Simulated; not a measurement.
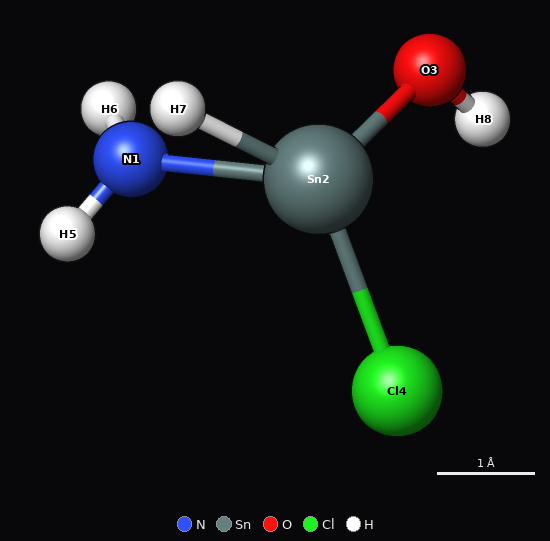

**Figure 1.** The input geometry (ball-and-stick view, seen at a tilt; atoms are numbered from 1 in the order of the input). Sticks mark near contacts. Bond lengths as drawn: Cl–Sn 2.38 Å, H–N 1.02 Å, H–O 0.97 Å, H–Sn 1.78 Å, N–Sn 2.14 Å and O–Sn 1.97 Å.

## Molecular dynamics of SnNH4ClO (part 1 of 4)

The run: molecular dynamics of SnNH4ClO. Method and program: RKS CAM-B3LYP-D4/def2-SVP.

It belongs to a series of runs on one base structure; here: dynamics from the highest image of the converged band. Figures and captions count atoms from 1; the log counts them from 0 in places.

### Input file
```yaml
crystal:
  periodic: [false, false, false]
  atoms:
    - { symbol: "N", position_ang: [-0.416839, 1.25498, 0.405337] }
    - { symbol: Sn, position_ang: [0.262801, -0.776847, 0.458377] }
    - { symbol: O, position_ang: [1.56057, -0.893339, -1.025553] }
    - { symbol: Cl, position_ang: [-1.498441, -2.225203, -0.218154] }
    - { symbol: H, position_ang: [-1.356198, 1.459808, 0.75313] }
    - { symbol: H, position_ang: [-0.154314, 1.961266, -0.287367] }
    - { symbol: H, position_ang: [0.487035, 0.510743, 1.660463] }
    - { symbol: H, position_ang: [1.207587, -1.348608, -1.802132] }
basis:
  gaussian: { orbitals: def2-SVP }
hamiltonian:
  xc: cam_b3lyp
  dispersion: d4
md:
  timestep: 0.5
  n_steps: 200
  ensemble: nve
  temperature: 300.0
  initial_velocities: maxwell_boltzmann
  seed: 7448
```

Hardware: 2 threads of Intel Xeon (Granite Rapids), 16 GiB of memory available, shared host.

Launch command:
```bash
dft run input.yaml --threads 2 --pin off --max-ram 3072MiB --backend cpu --events-out ev --progress --plain --runs-dir out
```

### Log
```
Engine: dft, x86_64-unknown-linux-gnu
Functional definition: CAM-B3LYP
  parameter alpha = 0.19
  parameter beta = 0.46
  parameter omega = 0.33/bohr
  parameter ac = 0.81
  exchange = (1 - alpha - beta)*b88_x + beta*b88_x_sr(omega) + alpha*exact_x + beta*exact_x_lr(omega)
  correlation = (1 - ac)*vwn5_c + ac*lyp_c
1060 factors; integrals over basis functions are off by at most 2.9e-4 eV
304 factors; integrals over basis functions are off by at most 1.1e-6 eV
mean field evaluation 1: about -21937.5191 eV, gradient 7.0e1 eV
mean field evaluation 2: about -21918.5130 eV, gradient 1.1e2 eV
mean field evaluation 4: about -21947.1993 eV, gradient 7.8e0 eV
mean field evaluation 8: about -21947.3552 eV, gradient 3.9e-1 eV
mean field evaluation 16: about -21947.3557 eV, gradient 1.4e-4 eV
mean field -21947.35571304 eV, -806.5504460021 hartree, gradient 5.2e-5 eV, S^2 0.000000; 0 other end points of the search recorded, 0 dependent functions left out
the calculation of the forces begins
reference -21947.35583293 eV, -806.5504504082 hartree; 29, 29 occupied and 63, 63 virtual orbitals, 1060 factors
md step     0: t =     0.00 fs  T =   300.0 K  F+E_penalty+E_count = -21947.50649195 eV  E_kin = 0.232668 eV  conserved = -21947.27382395 eV  (29 SCF iters)
these checks for a lower state are left out or cut short: starts, cluster_reference, orbital_swaps, neighbouring_geometries, increment
1060 factors; integrals over basis functions are off by at most 2.9e-4 eV
304 factors; integrals over basis functions are off by at most 1.1e-6 eV
mean field -21947.35130845 eV, -806.5502841365 hartree, gradient 8.7e-6 eV, S^2 0.000000; 0 other end points of the search recorded, 0 dependent functions left out
the calculation of the forces begins
reference -21947.35142825 eV, -806.5502885389 hartree; 29, 29 occupied and 63, 63 virtual orbitals, 1060 factors
md step     1: t =     0.50 fs  T =   294.5 K  F+E_penalty+E_count = -21947.50217691 eV  E_kin = 0.228434 eV  conserved = -21947.27374293 eV  (35 SCF iters)
[... from here on the SCF iterations and repeated set-up lines of each step are left out, up to the last step ...]
md step     2: t =     1.00 fs  T =   280.4 K  F+E_penalty+E_count = -21947.49089224 eV  E_kin = 0.217466 eV  conserved = -21947.27342656 eV  (35 SCF iters)
md step     3: t =     1.50 fs  T =   263.9 K  F+E_penalty+E_count = -21947.47767900 eV  E_kin = 0.204666 eV  conserved = -21947.27301261 eV  (35 SCF iters)
md step     4: t =     2.00 fs  T =   253.0 K  F+E_penalty+E_count = -21947.46895680 eV  E_kin = 0.196226 eV  conserved = -21947.27273077 eV  (29 SCF iters)
md step     5: t =     2.50 fs  T =   253.1 K  F+E_penalty+E_count = -21947.46904616 eV  E_kin = 0.196294 eV  conserved = -21947.27275238 eV  (28 SCF iters)
md step     6: t =     3.00 fs  T =   263.8 K  F+E_penalty+E_count = -21947.47762810 eV  E_kin = 0.204574 eV  conserved = -21947.27305458 eV  (28 SCF iters)
md step     7: t =     3.50 fs  T =   279.3 K  F+E_penalty+E_count = -21947.49007748 eV  E_kin = 0.216637 eV  conserved = -21947.27344054 eV  (36 SCF iters)
md step     8: t =     4.00 fs  T =   292.3 K  F+E_penalty+E_count = -21947.50038839 eV  E_kin = 0.226697 eV  conserved = -21947.27369178 eV  (35 SCF iters)
md step     9: t =     4.50 fs  T =   297.6 K  F+E_penalty+E_count = -21947.50450404 eV  E_kin = 0.230804 eV  conserved = -21947.27370009 eV  (35 SCF iters)
md step    10: t =     5.00 fs  T =   294.7 K  F+E_penalty+E_count = -21947.50207100 eV  E_kin = 0.228583 eV  conserved = -21947.27348838 eV  (35 SCF iters)
md step    11: t =     5.50 fs  T =   287.6 K  F+E_penalty+E_count = -21947.49620052 eV  E_kin = 0.223045 eV  conserved = -21947.27315572 eV  (35 SCF iters)
md step    12: t =     6.00 fs  T =   282.6 K  F+E_penalty+E_count = -21947.49199311 eV  E_kin = 0.219179 eV  conserved = -21947.27281382 eV  (35 SCF iters)
md step    13: t =     6.50 fs  T =   286.5 K  F+E_penalty+E_count = -21947.49478295 eV  E_kin = 0.222233 eV  conserved = -21947.27254971 eV  (35 SCF iters)
md step    14: t =     7.00 fs  T =   304.7 K  F+E_penalty+E_count = -21947.50873059 eV  E_kin = 0.236322 eV  conserved = -21947.27240908 eV  (35 SCF iters)
md step    15: t =     7.50 fs  T =   340.0 K  F+E_penalty+E_count = -21947.53606936 eV  E_kin = 0.263679 eV  conserved = -21947.27239053 eV  (34 SCF iters)
md step    16: t =     8.00 fs  T =   392.9 K  F+E_penalty+E_count = -21947.57712393 eV  E_kin = 0.304680 eV  conserved = -21947.27244391 eV  (34 SCF iters)
md step    17: t =     8.50 fs  T =   462.4 K  F+E_penalty+E_count = -21947.63112472 eV  E_kin = 0.358649 eV  conserved = -21947.27247540 eV  (29 SCF iters, 3 dispersion substeps)
md step    18: t =     9.00 fs  T =   548.5 K  F+E_penalty+E_count = -21947.69774802 eV  E_kin = 0.425393 eV  conserved = -21947.27235533 eV  (34 SCF iters, 3 dispersion substeps)
md step    19: t =     9.50 fs  T =   654.0 K  F+E_penalty+E_count = -21947.77918091 eV  E_kin = 0.507228 eV  conserved = -21947.27195272 eV  (34 SCF iters, 3 dispersion substeps)
md step    20: t =    10.00 fs  T =   787.8 K  F+E_penalty+E_count = -21947.88217308 eV  E_kin = 0.610970 eV  conserved = -21947.27120326 eV  (34 SCF iters, 3 dispersion substeps)
md step    21: t =    10.50 fs  T =   965.5 K  F+E_penalty+E_count = -21948.01900572 eV  E_kin = 0.748782 eV  conserved = -21947.27022347 eV  (34 SCF iters, 3 dispersion substeps)
md step    22: t =    11.00 fs  T =  1207.2 K  F+E_penalty+E_count = -21948.20573389 eV  E_kin = 0.936288 eV  conserved = -21947.26944585 eV  (34 SCF iters, 3 dispersion substeps)
md step    23: t =    11.50 fs  T =  1529.4 K  F+E_penalty+E_count = -21948.45587535 eV  E_kin = 1.186143 eV  conserved = -21947.26973278 eV  (33 SCF iters, 3 dispersion substeps)
md step    24: t =    12.00 fs  T =  1928.5 K  F+E_penalty+E_count = -21948.76810614 eV  E_kin = 1.495674 eV  conserved = -21947.27243250 eV  (33 SCF iters, 3 dispersion substeps)
md step    25: t =    12.50 fs  T =  2357.8 K  F+E_penalty+E_count = -21949.10769774 eV  E_kin = 1.828589 eV  conserved = -21947.27910862 eV  (32 SCF iters, 3 dispersion substeps)
md step    26: t =    13.00 fs  T =  2703.7 K  F+E_penalty+E_count = -21949.38690114 eV  E_kin = 2.096886 eV  conserved = -21947.29001553 eV  (33 SCF iters, 3 dispersion substeps)
md step    27: t =    13.50 fs  T =  2797.7 K  F+E_penalty+E_count = -21949.46928532 eV  E_kin = 2.169756 eV  conserved = -21947.29952953 eV  (32 SCF iters, 3 dispersion substeps)
md step    28: t =    14.00 fs  T =  2540.2 K  F+E_penalty+E_count = -21949.26201207 eV  E_kin = 1.970048 eV  conserved = -21947.29196367 eV  (32 SCF iters, 3 dispersion substeps)
md step    29: t =    14.50 fs  T =  2139.8 K  F+E_penalty+E_count = -21948.92211383 eV  E_kin = 1.659508 eV  conserved = -21947.26260625 eV  (32 SCF iters, 3 dispersion substeps)
md step    30: t =    15.00 fs  T =  2069.2 K  F+E_penalty+E_count = -21948.85817623 eV  E_kin = 1.604796 eV  conserved = -21947.25338022 eV  (32 SCF iters, 3 dispersion substeps)
md step    31: t =    15.50 fs  T =  2461.8 K  F+E_penalty+E_count = -21949.18961603 eV  E_kin = 1.909267 eV  conserved = -21947.28034906 eV  (32 SCF iters, 3 dispersion substeps)
md step    32: t =    16.00 fs  T =  2915.5 K  F+E_penalty+E_count = -21949.55909405 eV  E_kin = 2.261177 eV  conserved = -21947.29791739 eV  (33 SCF iters, 3 dispersion substeps)
md step    33: t =    16.50 fs  T =  3080.2 K  F+E_penalty+E_count = -21949.68322689 eV  E_kin = 2.388864 eV  conserved = -21947.29436250 eV  (32 SCF iters, 3 dispersion substeps)
md step    34: t =    17.00 fs  T =  2940.0 K  F+E_penalty+E_count = -21949.56506927 eV  E_kin = 2.280163 eV  conserved = -21947.28490588 eV  (33 SCF iters, 3 dispersion substeps)
md step    35: t =    17.50 fs  T =  2630.1 K  F+E_penalty+E_count = -21949.31765093 eV  E_kin = 2.039831 eV  conserved = -21947.27781989 eV  (28 SCF iters, 3 dispersion substeps)
md step    36: t =    18.00 fs  T =  2273.2 K  F+E_penalty+E_count = -21949.03691766 eV  E_kin = 1.763029 eV  conserved = -21947.27388844 eV  (33 SCF iters, 3 dispersion substeps)
md step    37: t =    18.50 fs  T =  1943.5 K  F+E_penalty+E_count = -21948.77928285 eV  E_kin = 1.507328 eV  conserved = -21947.27195471 eV  (34 SCF iters, 3 dispersion substeps)
md step    38: t =    19.00 fs  T =  1679.1 K  F+E_penalty+E_count = -21948.57330862 eV  E_kin = 1.302226 eV  conserved = -21947.27108260 eV  (35 SCF iters, 3 dispersion substeps)
md step    39: t =    19.50 fs  T =  1496.9 K  F+E_penalty+E_count = -21948.43146462 eV  E_kin = 1.160903 eV  conserved = -21947.27056154 eV  (35 SCF iters, 3 dispersion substeps)
md step    40: t =    20.00 fs  T =  1406.8 K  F+E_penalty+E_count = -21948.36130456 eV  E_kin = 1.091080 eV  conserved = -21947.27022502 eV  (35 SCF iters, 3 dispersion substeps)
md step    41: t =    20.50 fs  T =  1416.0 K  F+E_penalty+E_count = -21948.36833079 eV  E_kin = 1.098222 eV  conserved = -21947.27010851 eV  (36 SCF iters, 3 dispersion substeps)
md step    42: t =    21.00 fs  T =  1527.0 K  F+E_penalty+E_count = -21948.45451806 eV  E_kin = 1.184280 eV  conserved = -21947.27023762 eV  (35 SCF iters, 3 dispersion substeps)
md step    43: t =    21.50 fs  T =  1737.1 K  F+E_penalty+E_count = -21948.61783731 eV  E_kin = 1.347213 eV  conserved = -21947.27062393 eV  (35 SCF iters, 3 dispersion substeps)
md step    44: t =    22.00 fs  T =  2038.4 K  F+E_penalty+E_count = -21948.85216000 eV  E_kin = 1.580899 eV  conserved = -21947.27126138 eV  (34 SCF iters, 3 dispersion substeps)
md step    45: t =    22.50 fs  T =  2418.8 K  F+E_penalty+E_count = -21949.14824524 eV  E_kin = 1.875932 eV  conserved = -21947.27231306 eV  (33 SCF iters, 3 dispersion substeps)
md step    46: t =    23.00 fs  T =  2857.9 K  F+E_penalty+E_count = -21949.49110825 eV  E_kin = 2.216505 eV  conserved = -21947.27460374 eV  (33 SCF iters, 3 dispersion substeps)
md step    47: t =    23.50 fs  T =  3310.6 K  F+E_penalty+E_count = -21949.84698762 eV  E_kin = 2.567541 eV  conserved = -21947.27944616 eV  (33 SCF iters, 3 dispersion substeps)
md step    48: t =    24.00 fs  T =  3684.4 K  F+E_penalty+E_count = -21950.14626591 eV  E_kin = 2.857439 eV  conserved = -21947.28882660 eV  (32 SCF iters, 3 dispersion substeps)
md step    49: t =    24.50 fs  T =  3814.9 K  F+E_penalty+E_count = -21950.26168411 eV  E_kin = 2.958669 eV  conserved = -21947.30301522 eV  (32 SCF iters, 3 dispersion substeps)
md step    50: t =    25.00 fs  T =  3496.9 K  F+E_penalty+E_count = -21950.02387738 eV  E_kin = 2.712074 eV  conserved = -21947.31180338 eV  (32 SCF iters, 3 dispersion substeps)
md step    51: t =    25.50 fs  T =  2719.0 K  F+E_penalty+E_count = -21949.39706166 eV  E_kin = 2.108745 eV  conserved = -21947.28831655 eV  (33 SCF iters, 3 dispersion substeps)
md step    52: t =    26.00 fs  T =  2028.7 K  F+E_penalty+E_count = -21948.81513402 eV  E_kin = 1.573372 eV  conserved = -21947.24176184 eV  (28 SCF iters, 3 dispersion substeps)
md step    53: t =    26.50 fs  T =  2154.0 K  F+E_penalty+E_count = -21948.92470685 eV  E_kin = 1.670590 eV  conserved = -21947.25411727 eV  (34 SCF iters, 3 dispersion substeps)
md step    54: t =    27.00 fs  T =  2919.0 K  F+E_penalty+E_count = -21949.56414051 eV  E_kin = 2.263827 eV  conserved = -21947.30031348 eV  (33 SCF iters, 3 dispersion substeps)
md step    55: t =    27.50 fs  T =  3537.5 K  F+E_penalty+E_count = -21950.05400619 eV  E_kin = 2.743512 eV  conserved = -21947.31049395 eV  (33 SCF iters, 3 dispersion substeps)
md step    56: t =    28.00 fs  T =  3662.0 K  F+E_penalty+E_count = -21950.13778075 eV  E_kin = 2.840123 eV  conserved = -21947.29765804 eV  (33 SCF iters, 3 dispersion substeps)
md step    57: t =    28.50 fs  T =  3412.0 K  F+E_penalty+E_count = -21949.93058570 eV  E_kin = 2.646197 eV  conserved = -21947.28438837 eV  (33 SCF iters, 3 dispersion substeps)
md step    58: t =    29.00 fs  T =  2999.5 K  F+E_penalty+E_count = -21949.60249523 eV  E_kin = 2.326319 eV  conserved = -21947.27617600 eV  (33 SCF iters, 3 dispersion substeps)
md step    59: t =    29.50 fs  T =  2575.5 K  F+E_penalty+E_count = -21949.26934754 eV  E_kin = 1.997417 eV  conserved = -21947.27193024 eV  (34 SCF iters, 3 dispersion substeps)
md step    60: t =    30.00 fs  T =  2222.8 K  F+E_penalty+E_count = -21948.99401495 eV  E_kin = 1.723919 eV  conserved = -21947.27009644 eV  (34 SCF iters, 3 dispersion substeps)
md step    61: t =    30.50 fs  T =  1978.7 K  F+E_penalty+E_count = -21948.80430493 eV  E_kin = 1.534635 eV  conserved = -21947.26967027 eV  (34 SCF iters, 3 dispersion substeps)
md step    62: t =    31.00 fs  T =  1852.4 K  F+E_penalty+E_count = -21948.70656722 eV  E_kin = 1.436653 eV  conserved = -21947.26991470 eV  (34 SCF iters, 3 dispersion substeps)
md step    63: t =    31.50 fs  T =  1839.7 K  F+E_penalty+E_count = -21948.69718809 eV  E_kin = 1.426832 eV  conserved = -21947.27035572 eV  (34 SCF iters, 3 dispersion substeps)
md step    64: t =    32.00 fs  T =  1932.7 K  F+E_penalty+E_count = -21948.76960235 eV  E_kin = 1.498891 eV  conserved = -21947.27071121 eV  (34 SCF iters, 3 dispersion substeps)
md step    65: t =    32.50 fs  T =  2123.9 K  F+E_penalty+E_count = -21948.91818294 eV  E_kin = 1.647232 eV  conserved = -21947.27095100 eV  (34 SCF iters, 3 dispersion substeps)
md step    66: t =    33.00 fs  T =  2408.4 K  F+E_penalty+E_count = -21949.13921684 eV  E_kin = 1.867835 eV  conserved = -21947.27138189 eV  (34 SCF iters, 3 dispersion substeps)
md step    67: t =    33.50 fs  T =  2777.0 K  F+E_penalty+E_count = -21949.42647089 eV  E_kin = 2.153693 eV  conserved = -21947.27277776 eV  (34 SCF iters, 3 dispersion substeps)
md step    68: t =    34.00 fs  T =  3200.7 K  F+E_penalty+E_count = -21949.75881305 eV  E_kin = 2.482368 eV  conserved = -21947.27644457 eV  (33 SCF iters, 3 dispersion substeps)
md step    69: t =    34.50 fs  T =  3607.6 K  F+E_penalty+E_count = -21950.08228006 eV  E_kin = 2.797941 eV  conserved = -21947.28433925 eV  (29 SCF iters, 3 dispersion substeps)
md step    70: t =    35.00 fs  T =  3853.1 K  F+E_penalty+E_count = -21950.28616989 eV  E_kin = 2.988298 eV  conserved = -21947.29787177 eV  (33 SCF iters, 3 dispersion substeps)
md step    71: t =    35.50 fs  T =  3720.6 K  F+E_penalty+E_count = -21950.19706427 eV  E_kin = 2.885541 eV  conserved = -21947.31152350 eV  (33 SCF iters, 3 dispersion substeps)
md step    72: t =    36.00 fs  T =  3078.0 K  F+E_penalty+E_count = -21949.68908045 eV  E_kin = 2.387199 eV  conserved = -21947.30188144 eV  (33 SCF iters, 3 dispersion substeps)
md step    73: t =    36.50 fs  T =  2265.6 K  F+E_penalty+E_count = -21949.01238389 eV  E_kin = 1.757090 eV  conserved = -21947.25529348 eV  (33 SCF iters, 3 dispersion substeps)
md step    74: t =    37.00 fs  T =  2072.6 K  F+E_penalty+E_count = -21948.85076942 eV  E_kin = 1.607445 eV  conserved = -21947.24332475 eV  (34 SCF iters, 3 dispersion substeps)
md step    75: t =    37.50 fs  T =  2670.3 K  F+E_penalty+E_count = -21949.36110964 eV  E_kin = 2.070981 eV  conserved = -21947.29012884 eV  (33 SCF iters, 3 dispersion substeps)
md step    76: t =    38.00 fs  T =  3327.5 K  F+E_penalty+E_count = -21949.89284199 eV  E_kin = 2.580670 eV  conserved = -21947.31217150 eV  (33 SCF iters, 3 dispersion substeps)
md step    77: t =    38.50 fs  T =  3519.9 K  F+E_penalty+E_count = -21950.03138577 eV  E_kin = 2.729877 eV  conserved = -21947.30150837 eV  (33 SCF iters, 3 dispersion substeps)
md step    78: t =    39.00 fs  T =  3296.3 K  F+E_penalty+E_count = -21949.84238669 eV  E_kin = 2.556501 eV  conserved = -21947.28588577 eV  (33 SCF iters, 3 dispersion substeps)
md step    79: t =    39.50 fs  T =  2892.7 K  F+E_penalty+E_count = -21949.51960795 eV  E_kin = 2.243480 eV  conserved = -21947.27612746 eV  (33 SCF iters, 3 dispersion substeps)
md step    80: t =    40.00 fs  T =  2483.4 K  F+E_penalty+E_count = -21949.19819056 eV  E_kin = 1.926043 eV  conserved = -21947.27214798 eV  (33 SCF iters, 3 dispersion substeps)
md step    81: t =    40.50 fs  T =  2146.6 K  F+E_penalty+E_count = -21948.93612883 eV  E_kin = 1.664796 eV  conserved = -21947.27133298 eV  (34 SCF iters, 3 dispersion substeps)
md step    82: t =    41.00 fs  T =  1900.8 K  F+E_penalty+E_count = -21948.74562229 eV  E_kin = 1.474178 eV  conserved = -21947.27144475 eV  (34 SCF iters, 3 dispersion substeps)
md step    83: t =    41.50 fs  T =  1744.1 K  F+E_penalty+E_count = -21948.62396431 eV  E_kin = 1.352616 eV  conserved = -21947.27134871 eV  (34 SCF iters, 3 dispersion substeps)
md step    84: t =    42.00 fs  T =  1676.6 K  F+E_penalty+E_count = -21948.57115260 eV  E_kin = 1.300289 eV  conserved = -21947.27086340 eV  (34 SCF iters, 3 dispersion substeps)
md step    85: t =    42.50 fs  T =  1706.4 K  F+E_penalty+E_count = -21948.59370600 eV  E_kin = 1.323454 eV  conserved = -21947.27025207 eV  (35 SCF iters, 3 dispersion substeps)
md step    86: t =    43.00 fs  T =  1844.8 K  F+E_penalty+E_count = -21948.70059773 eV  E_kin = 1.430749 eV  conserved = -21947.26984837 eV  (34 SCF iters, 3 dispersion substeps)
md step    87: t =    43.50 fs  T =  2099.3 K  F+E_penalty+E_count = -21948.89817341 eV  E_kin = 1.628138 eV  conserved = -21947.27003497 eV  (29 SCF iters, 3 dispersion substeps)
md step    88: t =    44.00 fs  T =  2466.1 K  F+E_penalty+E_count = -21949.18403605 eV  E_kin = 1.912604 eV  conserved = -21947.27143211 eV  (34 SCF iters, 3 dispersion substeps)
md step    89: t =    44.50 fs  T =  2916.5 K  F+E_penalty+E_count = -21949.53699978 eV  E_kin = 2.261921 eV  conserved = -21947.27507846 eV  (33 SCF iters, 3 dispersion substeps)
md step    90: t =    45.00 fs  T =  3378.4 K  F+E_penalty+E_count = -21949.90274385 eV  E_kin = 2.620169 eV  conserved = -21947.28257518 eV  (33 SCF iters, 3 dispersion substeps)
md step    91: t =    45.50 fs  T =  3712.4 K  F+E_penalty+E_count = -21950.17434256 eV  E_kin = 2.879186 eV  conserved = -21947.29515704 eV  (33 SCF iters, 3 dispersion substeps)
md step    92: t =    46.00 fs  T =  3710.4 K  F+E_penalty+E_count = -21950.18626879 eV  E_kin = 2.877637 eV  conserved = -21947.30863177 eV  (33 SCF iters, 3 dispersion substeps)
md step    93: t =    46.50 fs  T =  3219.0 K  F+E_penalty+E_count = -21949.80046658 eV  E_kin = 2.496523 eV  conserved = -21947.30394309 eV  (33 SCF iters, 3 dispersion substeps)
md step    94: t =    47.00 fs  T =  2471.3 K  F+E_penalty+E_count = -21949.18145772 eV  E_kin = 1.916640 eV  conserved = -21947.26481776 eV  (33 SCF iters, 3 dispersion substeps)
md step    95: t =    47.50 fs  T =  2162.2 K  F+E_penalty+E_count = -21948.92129311 eV  E_kin = 1.676919 eV  conserved = -21947.24437434 eV  (33 SCF iters, 3 dispersion substeps)
md step    96: t =    48.00 fs  T =  2595.2 K  F+E_penalty+E_count = -21949.29367740 eV  E_kin = 2.012703 eV  conserved = -21947.28097448 eV  (33 SCF iters, 3 dispersion substeps)
md step    97: t =    48.50 fs  T =  3215.3 K  F+E_penalty+E_count = -21949.79992281 eV  E_kin = 2.493625 eV  conserved = -21947.30629824 eV  (33 SCF iters, 3 dispersion substeps)
md step    98: t =    49.00 fs  T =  3486.2 K  F+E_penalty+E_count = -21950.00426796 eV  E_kin = 2.703748 eV  conserved = -21947.30052028 eV  (33 SCF iters, 3 dispersion substeps)
```

Cost: the CAM-B3LYP-D4/def2-SVP dynamics run behind this (8 atoms in its input) needed 4.8 min (wall time) on 2 threads of Intel Xeon 6975P-C (Granite Rapids). The machine was shared, so the time is rough. The program was a development build.
